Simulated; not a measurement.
# Bands of 1T-SrBr₂ bilayer along high-symmetry lines

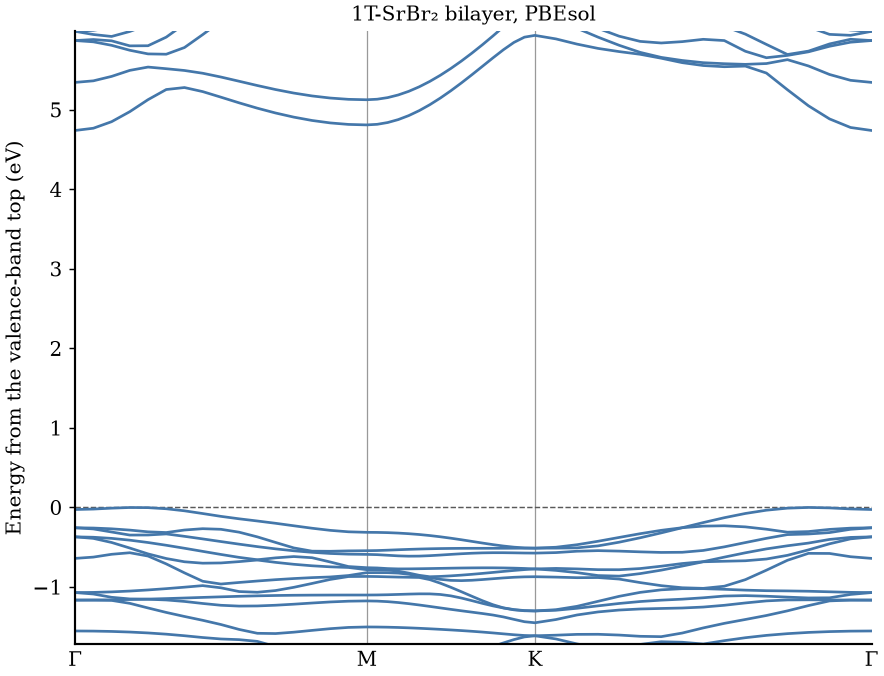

1T-SrBr₂ bilayer; a = 4.451 Å in the plane. These bands were calculated with the PBEsol functional (a plane-wave cutoff of 420 eV and 12 × 12 × 1 k-points). Zero is the top of the valence band.

On the lines shown, the highest filled state is between Γ and K (about 19 % of the way from Γ), the lowest empty one at Γ. That makes an indirect gap of 4.74 eV. Vertical transitions start at 4.77 eV, at Γ. Another maximum, between Γ and M (about 19 % of the way from Γ), lies only 1 meV lower. PBEsol as a rule gives too small a gap, so the measured one is probably larger. Spin–orbit coupling isn't included.

The run (SCF, bands and DOS, PBEsol-D3(BJ), SrBr2, 6 atoms, k-mesh 12×12×1, cutoff 420 eV) took 24 s on 4 threads of AMD EPYC 7R13 (Zen 3), shared host.
